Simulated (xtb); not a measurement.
# Single-point calculation of GaH$_{2}$SF$_{3}$ (charge +1)

The run: single-point calculation of GaH$_{2}$SF$_{3}$, charge +1, multiplicity 2. Method and program: GFN2-xTB, CPCM-X solvent ethanol (xtb 6.7.1).

The geometry is that of the parent species in another charge or spin state. The geometry comes from this level: PBE0-D4/def2-TZVP.

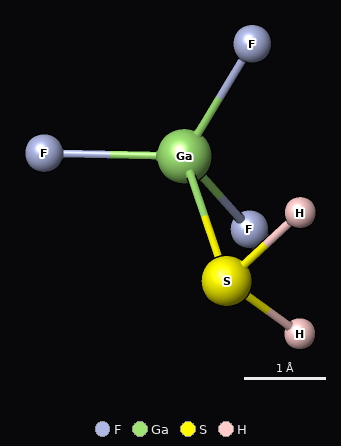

**Figure 1.** The structure (ball-and-stick view, seen at a tilt). Sticks mark near contacts. Bond lengths as drawn: F–Ga 1.74 to 1.75 Å, Ga–S 2.49 Å and H–S 1.35 Å.

The input (input.xyz):
```
7

F     -0.74450000    -0.99340000     1.55610000
Ga     0.37910000    -0.90960000     0.21340000
F      2.07950000    -1.07570000     0.56380000
F     -0.19670000    -1.48390000    -1.33920000
S      0.12120000     1.52070000    -0.24690000
H     -0.95950000     1.59850000     0.55230000
H     -0.61770000     1.27510000    -1.34520000
```

File xtb.inp:
```
$scc
   broydamp=0.2
   maxiterations=30
$end
```

Command:
```bash
xtb input.xyz -c 1 --uhf 1 --cpcmx ethanol --etemp 2000 -I xtb.inp --sp --gfn 2 -v > run.log
```

The program's output:
```
########################################################################
[ERROR] Program stopped due to fatal error
-2- Command line argument parsing failed
-1- prog_main_parseArguments: The CPCM-X library was not included in this version of xTB.
########################################################################
```

Standard error:
```
ERROR STOP
Error termination. Backtrace:
abnormal termination of xtb
```

Outcome:

- outcome: refused by the program
- hardware: 1 thread of Arm Neoverse V1, 24 GiB of memory available, shared host

Diagnosis:

Settings noted for this run: method = gfn2-xtb; task = energy; x = {"etemp": 2000, "broyden_damping": 0.2, "max_iter": 30}; partner = cation; sm = CPCM-X; solvent = ethanol. The program refused the input.

Cost: the xtb run behind this (7 atoms in its input) lasted 0.02 s of wall time on one thread of Arm Neoverse V1. The machine was shared with other jobs.
